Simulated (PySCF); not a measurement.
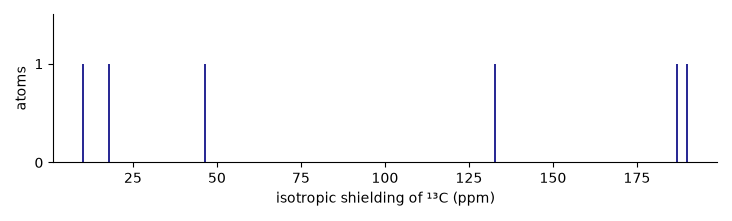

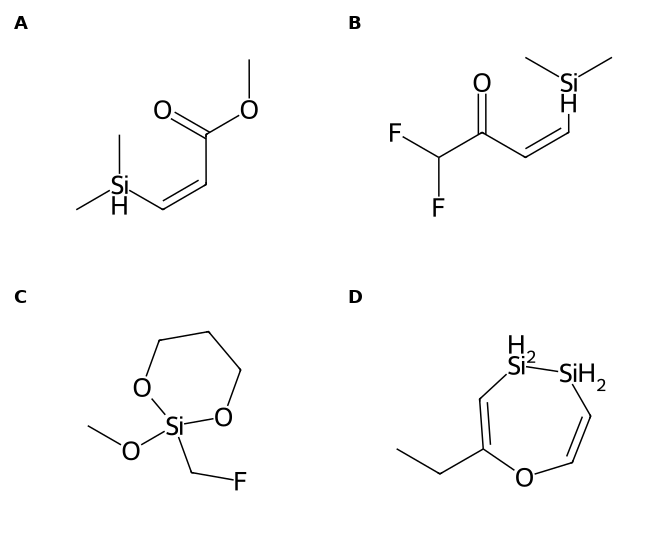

The sticks are computed shieldings of one of the molecules, for one fixed geometry (GFN2-xTB) with near-equal lines merged to their mean. Low shielding means a high chemical shift. Method: GIAO PBE0/pcSseg-1 NMR shielding, non-relativistic, gas phase (PySCF 2.14.0).

> Match the spectrum to a structure.

A, `COC(=O)/C=C\[SiH](C)C`. Its 6 C atoms give lines at 10.2, 17.8, 46.5, 132.8, 186.9, 190.0 ppm.

The geometry is semi-empirical. Around Si such bond lengths and angles can be off by a tenth of an ångström or more and by several degrees, and values that hang on the shape move with them.

Run times: 4 timed runs behind this (PBE0/pcSseg-1 NMR shielding; inputs of 20 to 21 atoms) needed 86 s to 2.4 min of wall time each, on one thread of Intel Xeon at 2.5 GHz or Intel Xeon at 2.7 GHz. The hosts were shared, so the times are rough.
